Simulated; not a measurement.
# Run report: ZrH2Cl3F, nudged elastic band

The run: nudged elastic band of ZrH2Cl3F. Method and program: RKS B3LYP/def2-SVP.

It belongs to a series of runs on one base structure; here: band between the two ends. Figures and captions count atoms from 1; the log counts them from 0 in places.

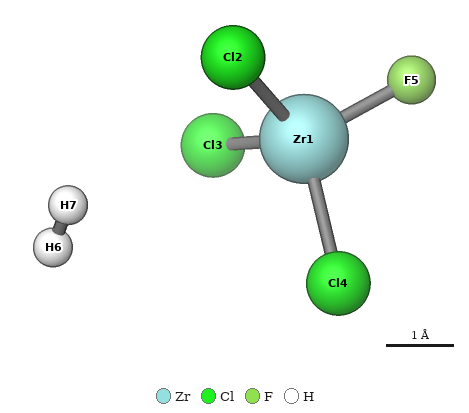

**Figure 1.** The structure as given in the input (ball-and-stick view, seen at a tilt; atoms are numbered from 1 in the order of the input). Sticks mark near contacts. Bond lengths as drawn: Cl–Zr 2.34 to 2.35 Å, F–Zr 1.89 Å and H–H 0.76 Å.

### Input file
```yaml
crystal:
  periodic: [false, false, false]
  atoms:
    - { symbol: Zr, position_ang: [-0.24745, -0.412478, -0.164088] }
    - { symbol: Cl, position_ang: [-0.21096, -0.389349, 2.182226] }
    - { symbol: Cl, position_ang: [1.934599, -0.505942, -1.01591] }
    - { symbol: Cl, position_ang: [-1.361107, 1.481964, -0.980589] }
    - { symbol: F, position_ang: [-1.183087, -1.953469, -0.731396] }
    - { symbol: H, position_ang: [1.849603, 2.90907, 1.566852] }
    - { symbol: H, position_ang: [1.5388, 2.422704, 2.063506] }
basis:
  gaussian: { orbitals: def2-SVP }
hamiltonian:
  xc: b3lyp
neb:
  order_check: false
  images: 7
  f_tol: 0.05
  max_iterations: 60
  final_atoms:
    - { symbol: Zr, position_ang: [0.4094903, 0.1932734, -0.29664978] }
    - { symbol: Cl, position_ang: [-0.63313534, 0.91477689, 2.50480372] }
    - { symbol: Cl, position_ang: [1.74457764, -0.2450492, -2.17017171] }
    - { symbol: Cl, position_ang: [-1.3580312, 1.58346305, -1.01741614] }
    - { symbol: F, position_ang: [-0.01108015, -1.50721889, 0.43706454] }
    - { symbol: H, position_ang: [1.68468133, 1.1033561, 0.68739656] }
    - { symbol: H, position_ang: [0.48389542, 1.50989864, 2.7755738] }
  initial_path:
    images:
      - { positions_ang: [[-0.24745, -0.412478, -0.164088], [-0.21096, -0.389349, 2.182226], [1.934599, -0.505942, -1.01591], [-1.361107, 1.481964, -0.980589], [-1.183087, -1.953469, -0.731396], [1.849603, 2.90907, 1.566852], [1.5388, 2.422704, 2.063506]] }
      - { positions_ang: [[-0.18740262, -0.31205484, -0.11817908], [-0.14835619, -0.27499954, 2.3586906], [2.03974016, -0.38878168, -0.97638877], [-1.32222629, 1.61732678, -0.94955918], [-1.1253405, -1.87575788, -0.69351064], [1.67043788, 2.6082896, 1.33315018], [1.39354557, 2.17847756, 1.96639789]] }
      - { positions_ang: [[-0.12735523, -0.21163169, -0.07227016], [-0.08575238, -0.16065007, 2.53515519], [2.14488131, -0.27162136, -0.93686754], [-1.28334559, 1.75268956, -0.91852936], [-1.067594, -1.79804677, -0.65562528], [1.49127276, 2.3075092, 1.09944836], [1.24829114, 1.93425112, 1.86928978]] }
      - { positions_ang: [[-0.06730785, -0.11120853, -0.02636123], [-0.02314858, -0.04630061, 2.71161979], [2.25002247, -0.15446104, -0.8973463], [-1.24446488, 1.88805235, -0.88749955], [-1.0098475, -1.72033565, -0.61773992], [1.31210763, 2.00672881, 0.86574655], [1.1030367, 1.69002468, 1.77218167]] }
      - { positions_ang: [[-0.00726046, -0.01078538, 0.01954769], [0.03945523, 0.06804885, 2.88808439], [2.35516363, -0.03730072, -0.85782507], [-1.20558418, 2.02341513, -0.85646973], [-0.952101, -1.64262454, -0.57985456], [1.13294251, 1.70594841, 0.63204473], [0.95778227, 1.44579824, 1.67507355]] }
      - { positions_ang: [[0.09692723, 0.04022932, -0.05950168], [-0.12869241, 0.27973086, 2.79226422], [2.20251713, -0.08923784, -1.18591173], [-1.24369593, 1.91342711, -0.89670633], [-0.71684579, -1.60877312, -0.32562478], [1.27087721, 1.55530033, 0.64588269], [0.83931056, 1.46182334, 1.95019862]] }
      - { positions_ang: [[0.20111492, 0.09124401, -0.13855105], [-0.29684005, 0.49141287, 2.69644405], [2.04987063, -0.14117496, -1.51399839], [-1.28180769, 1.80343909, -0.93694293], [-0.48159058, -1.57492171, -0.07139501], [1.40881192, 1.40465225, 0.65972064], [0.72083884, 1.47784844, 2.22532368]] }
      - { positions_ang: [[0.30530261, 0.14225871, -0.21760041], [-0.4649877, 0.70309488, 2.60062389], [1.89722414, -0.19311208, -1.84208505], [-1.31991944, 1.69345107, -0.97717953], [-0.24633537, -1.5410703, 0.18283477], [1.54674662, 1.25400418, 0.6735586], [0.60236713, 1.49387354, 2.50044874]] }
      - { positions_ang: [[0.4094903, 0.1932734, -0.29664978], [-0.63313534, 0.91477689, 2.50480372], [1.74457764, -0.2450492, -2.17017171], [-1.3580312, 1.58346305, -1.01741614], [-0.01108015, -1.50721889, 0.43706454], [1.68468133, 1.1033561, 0.68739656], [0.48389542, 1.50989864, 2.7755738]] }
```

Machine: 2 threads of Arm Neoverse V2, 24 GiB of memory available, shared host.

Command:
```bash
dft run input.yaml --threads 2 --pin off --max-ram 3072MiB --backend cpu --events-out ev --progress --plain --runs-dir out
```

### What the program printed
```
Engine: dft, aarch64-unknown-linux-gnu
Functional definition: B3LYP
  parameter a0 = 0.2
  parameter ax = 0.72
  parameter ac = 0.81
  exchange = (1 - a0 - ax)*slater_x + ax*b88_x + a0*exact_x
  correlation = (1 - ac)*vwn_rpa_c + ac*lyp_c
1106 factors; integrals over basis functions are off by at most 2.4e-4 eV
mean field evaluation 1: about -41590.6497 eV, gradient 4.1e1 eV
mean field evaluation 2: about -41564.4598 eV, gradient 1.3e2 eV
mean field evaluation 4: about -41593.8286 eV, gradient 4.3e0 eV
mean field evaluation 8: about -41593.8906 eV, gradient 3.2e-1 eV
mean field evaluation 16: about -41593.8909 eV, gradient 3.5e-5 eV
mean field -41593.89089363 eV, -1528.5472969891 hartree, gradient 3.5e-5 eV, S^2 0.000000; 0 other end points of the search recorded, 0 dependent functions left out
the calculation of the forces begins
reference -41593.89123792 eV, -1528.5473096415 hartree; 37, 37 occupied and 72, 72 virtual orbitals, 1106 factors
1113 factors; integrals over basis functions are off by at most 6.8e-4 eV
mean field evaluation 32: about -41592.1391 eV, gradient 2.4e-5 eV
mean field -41592.13908971 eV, -1528.4829193823 hartree, gradient 2.5e-5 eV, S^2 0.000000; 0 other end points of the search recorded, 0 dependent functions left out
[... from here on the field's lines of each further geometry are left out, up to the last ...]
NEB iter   1: max|band force component| = 5.288e0 eV/Å  barrier→ = 2.8911 eV  barrier← = 1.1393 eV  Δτ_max = 0.2000 Å  (256 SCF iters)
NEB iter   2: max|band force component| = 3.528e0 eV/Å  barrier→ = 2.0666 eV  barrier← = 0.3148 eV  Δτ_max = 0.2000 Å  (229 SCF iters)
NEB iter   3: max|band force component| = 2.167e0 eV/Å  barrier→ = 1.9255 eV  barrier← = 0.1737 eV  Δτ_max = 0.2000 Å  (220 SCF iters)
NEB iter   4: max|band force component| = 1.934e0 eV/Å  barrier→ = 1.8363 eV  barrier← = 0.0845 eV  Δτ_max = 0.1963 Å  (225 SCF iters)
NEB iter   5: max|band force component| = 6.499e-1 eV/Å  barrier→ = 1.7814 eV  barrier← = 0.0296 eV  Δτ_max = 0.1980 Å  (218 SCF iters)
NEB iter   6: max|band force component| = 1.108e0 eV/Å  barrier→ = 1.7688 eV  barrier← = 0.0170 eV  Δτ_max = 0.0995 Å  (217 SCF iters)
NEB iter   7: max|band force component| = 8.616e-1 eV/Å  barrier→ = 1.7664 eV  barrier← = 0.0146 eV  Δτ_max = 0.1009 Å  (220 SCF iters)
NEB iter   8: max|band force component| = 5.075e-1 eV/Å  barrier→ = 1.7653 eV  barrier← = 0.0135 eV  Δτ_max = 0.0999 Å  (219 SCF iters)
NEB iter   9: max|band force component| = 3.386e-1 eV/Å  barrier→ = 1.7648 eV  barrier← = 0.0130 eV  CI = image 7  Δτ_max = 0.0999 Å  (212 SCF iters)
NEB iter  10: max|band force component| = 2.023e-1 eV/Å  barrier→ = 1.7678 eV  barrier← = 0.0160 eV  CI = image 7  Δτ_max = 0.0998 Å  (220 SCF iters)
NEB iter  11: max|band force component| = 2.589e-1 eV/Å  barrier→ = 1.7664 eV  barrier← = 0.0146 eV  CI = image 7  Δτ_max = 0.0499 Å  (220 SCF iters)
NEB iter  12: max|band force component| = 1.157e-1 eV/Å  barrier→ = 1.7662 eV  barrier← = 0.0144 eV  CI = image 7  Δτ_max = 0.0923 Å  (216 SCF iters)
NEB iter  13: max|band force component| = 7.689e-2 eV/Å  barrier→ = 1.7661 eV  barrier← = 0.0143 eV  CI = image 7  Δτ_max = 0.0892 Å  (195 SCF iters)
the calculation of the forces begins
reference -41592.32748600 eV, -1528.4898428182 hartree; 37, 37 occupied and 72, 72 virtual orbitals, 1108 factors
1111 factors; integrals over basis functions are off by at most 1.2e-3 eV
mean field -41592.12476236 eV, -1528.4823928621 hartree, gradient 1.8e-5 eV, S^2 0.000000; 1 other end points of the search recorded, 0 dependent functions left out
the calculation of the forces begins
reference -41592.12509594 eV, -1528.4824051209 hartree; 37, 37 occupied and 72, 72 virtual orbitals, 1111 factors
NEB iter  14: max|band force component| = 2.475e-2 eV/Å  barrier→ = 1.7661 eV  barrier← = 0.0143 eV  CI = image 7  Δτ_max = 0.0000 Å  (397 SCF iters)
```

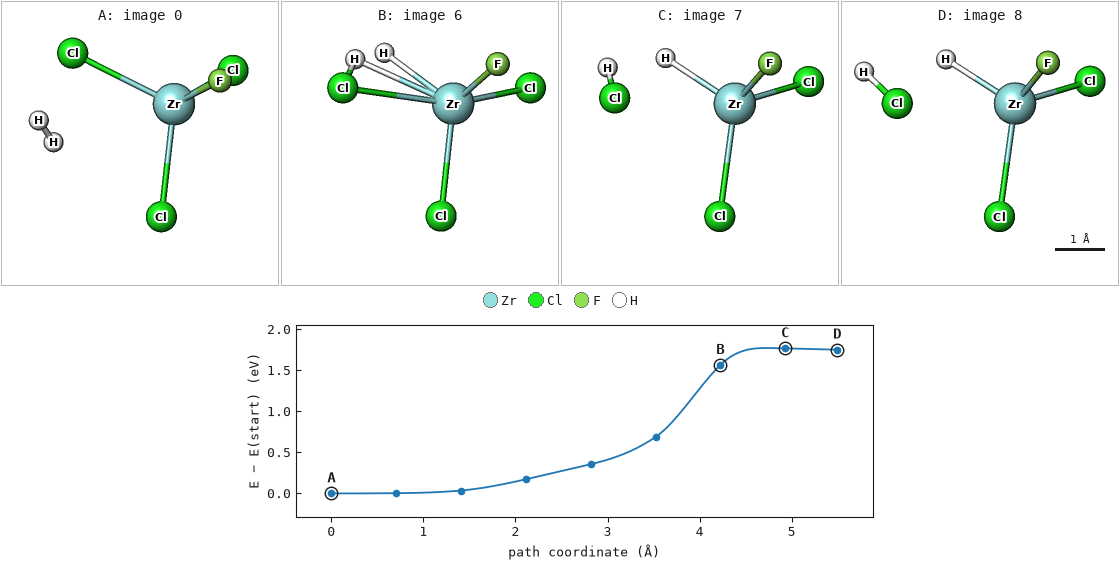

**Figure 2.** Images of the last band (counted from 0; ball-and-stick, seen at a tilt) above the energy along the path; the line is a cubic interpolation that uses the forces. The highest image is number 7, 1.766 eV above the start and 0.014 eV above the end (the climbing image); the end lies 1.752 eV above the start. The path is 5.49 Å long. The band converged in 14 iterations.

```
Total energy: -41592.12509594 eV, -1528.4824051209 hartree
Atom 0 at     0.364991     0.233510    -0.222416 Å, force     0.008214     0.015440    -0.003766 eV/Å
Atom 1 at    -0.631917     0.906877     2.558078 Å, force     0.020540     0.006652    -0.005122 eV/Å
Atom 2 at     1.808865    -0.109364    -2.031062 Å, force     0.001242    -0.001551    -0.000372 eV/Å
Atom 3 at    -1.347007     1.657401    -0.992940 Å, force    -0.002389     0.003033    -0.000431 eV/Å
Atom 4 at    -0.097373    -1.505619     0.373704 Å, force    -0.003626    -0.017481     0.004893 eV/Å
Atom 5 at     1.613153     1.088039     0.876340 Å, force    -0.007688     0.000135    -0.000172 eV/Å
Atom 6 at     0.609686     1.281655     2.358896 Å, force    -0.016293    -0.006228     0.004970 eV/Å
Dipole moment:     0.032524     0.142854     0.372262 e Å
this run last wrote the band of iteration 14 to [file]
```

### The last band as extended XYZ (Å, eV, eV/Å)
```
7
Properties=species:S:1:pos:R:3:forces:R:3 image=0 energy=-41593.89089
Zr   -0.2475   -0.4125   -0.1641   -0.0053  -0.0043   0.0091
Cl   -0.2110   -0.3893    2.1822    0.0018   0.0007  -0.0037
Cl    1.9346   -0.5059   -1.0159    0.0018  -0.0007  -0.0012
Cl   -1.3611    1.4820   -0.9806   -0.0006   0.0004  -0.0019
F    -1.1831   -1.9535   -0.7314    0.0018   0.0026  -0.0028
H     1.8496    2.9091    1.5669   -0.0114  -0.0175   0.0200
H     1.5388    2.4227    2.0635    0.0120   0.0188  -0.0194
7
Properties=species:S:1:pos:R:3:forces:R:3 image=1 energy=-41593.88803
Zr   -0.2451   -0.3263   -0.0732    0.0038   0.0067  -0.0130
Cl   -0.3496   -0.4298    2.2678    0.0002  -0.0039   0.0062
Cl    1.9796   -0.2349   -0.8136   -0.0095  -0.0048   0.0017
Cl   -1.4502    1.5227   -0.8668    0.0042  -0.0073   0.0025
F    -1.0356   -1.8946   -0.7694   -0.0043  -0.0046  -0.0036
H     1.9243    2.4970    1.2758    0.0029   0.0063   0.0066
H     1.4970    2.4185    1.8999    0.0027   0.0076  -0.0005
7
Properties=species:S:1:pos:R:3:forces:R:3 image=2 energy=-41593.85555
Zr   -0.2509   -0.1906   -0.0515   -0.0035  -0.0071  -0.0270
Cl   -0.4201   -0.1399    2.2901    0.0193  -0.0283   0.0013
Cl    1.9380    0.0307   -0.8787   -0.0138  -0.0313   0.0257
Cl   -1.6232    1.4668   -0.9820   -0.0010  -0.0052  -0.0014
F    -0.8777   -1.8805   -0.6082   -0.0424  -0.0279  -0.0334
H     2.0074    2.1293    1.2733    0.0211   0.0526   0.0153
H     1.5469    2.1367    1.8776    0.0204   0.0471   0.0195
7
Properties=species:S:1:pos:R:3:forces:R:3 image=3 energy=-41593.71812
Zr   -0.1630   -0.0113    0.0318   -0.0684  -0.0694  -0.0272
Cl   -0.5452    0.0709    2.3634    0.0597  -0.0654  -0.0209
Cl    1.9383    0.1775   -1.0287    0.0249  -0.0591   0.0645
Cl   -1.6164    1.5108   -0.9917   -0.0100   0.0011  -0.0026
F    -0.7093   -1.7548   -0.4208   -0.0922  -0.0211  -0.0709
H     1.9370    1.8038    1.1814    0.0508   0.1033   0.0108
H     1.4789    1.7557    1.7853    0.0352   0.1107   0.0464
7
Properties=species:S:1:pos:R:3:forces:R:3 image=4 energy=-41593.53531
Zr   -0.0548    0.1596    0.1039   -0.0431  -0.0317   0.0034
Cl   -0.7180    0.2858    2.3965    0.0208  -0.0862  -0.0001
Cl    1.9324    0.2921   -1.2066    0.0328  -0.0269   0.1306
Cl   -1.5401    1.5900   -0.9954   -0.0161  -0.0244  -0.0044
F    -0.5295   -1.6268   -0.2474   -0.1191  -0.0165  -0.0900
H     1.8581    1.4446    1.1387    0.0389   0.0845  -0.0174
H     1.3723    1.4071    1.7309    0.0858   0.1012  -0.0220
7
Properties=species:S:1:pos:R:3:forces:R:3 image=5 energy=-41593.20382
Zr    0.0530    0.2536    0.0868   -0.2472  -0.0464   0.1616
Cl   -0.7838    0.6128    2.3590   -0.1465  -0.1283  -0.1060
Cl    1.8580    0.2372   -1.4896    0.0272   0.1293   0.4197
Cl   -1.4308    1.6593   -1.0457   -0.1055  -0.0850  -0.0827
F    -0.3046   -1.5933    0.0442   -0.1982  -0.0792  -0.1521
H     1.7439    1.2059    1.2053    0.2356   0.1039  -0.0144
H     1.1847    1.1770    1.7606    0.4346   0.1055  -0.2262
7
Properties=species:S:1:pos:R:3:forces:R:3 image=6 energy=-41592.32715
Zr    0.2496    0.2798   -0.0416   -0.2151   0.0652   0.3498
Cl   -0.6413    0.8179    2.4424    0.0336  -0.0699  -0.2119
Cl    1.8022    0.0120   -1.8206   -0.0629   0.1302   0.3880
Cl   -1.3244    1.7171   -1.0115   -0.0505  -0.0483  -0.0630
F    -0.1950   -1.5287    0.2461   -0.1014  -0.0871  -0.0919
H     1.5726    1.1189    1.1838   -0.0942   0.1410   0.4982
H     0.8567    1.1355    1.9220    0.4904  -0.1310  -0.8692
7
Properties=species:S:1:pos:R:3:forces:R:3 image=7 energy=-41592.12476
Zr    0.3650    0.2335   -0.2224    0.0082   0.0154  -0.0038
Cl   -0.6319    0.9069    2.5581    0.0205   0.0067  -0.0051
Cl    1.8089   -0.1094   -2.0311    0.0012  -0.0016  -0.0004
Cl   -1.3470    1.6574   -0.9929   -0.0024   0.0030  -0.0004
F    -0.0974   -1.5056    0.3737   -0.0036  -0.0175   0.0049
H     1.6132    1.0880    0.8763   -0.0077   0.0001  -0.0002
H     0.6097    1.2817    2.3589   -0.0163  -0.0062   0.0050
7
Properties=species:S:1:pos:R:3:forces:R:3 image=8 energy=-41592.13909
Zr    0.4095    0.1933   -0.2967    0.0003   0.0013  -0.0113
Cl   -0.6331    0.9148    2.5048   -0.0062  -0.0048  -0.0025
Cl    1.7446   -0.2450   -2.1702   -0.0011   0.0001   0.0047
Cl   -1.3580    1.5835   -1.0174    0.0017  -0.0037   0.0027
F    -0.0111   -1.5072    0.4371   -0.0020  -0.0005  -0.0018
H     1.6847    1.1034    0.6874   -0.0032   0.0003   0.0048
H     0.4839    1.5099    2.7756    0.0106   0.0073   0.0035
```

### Summary

```csv
quantity,value
outcome,converged
"highest image above the start",1.766 eV
"highest image above the end",0.014 eV
wall time,5.5 min (CPU time 11 min)
peak memory,0.27 GiB
```

### Remarks

Whether the highest image is a saddle point, and of what order, was not checked.
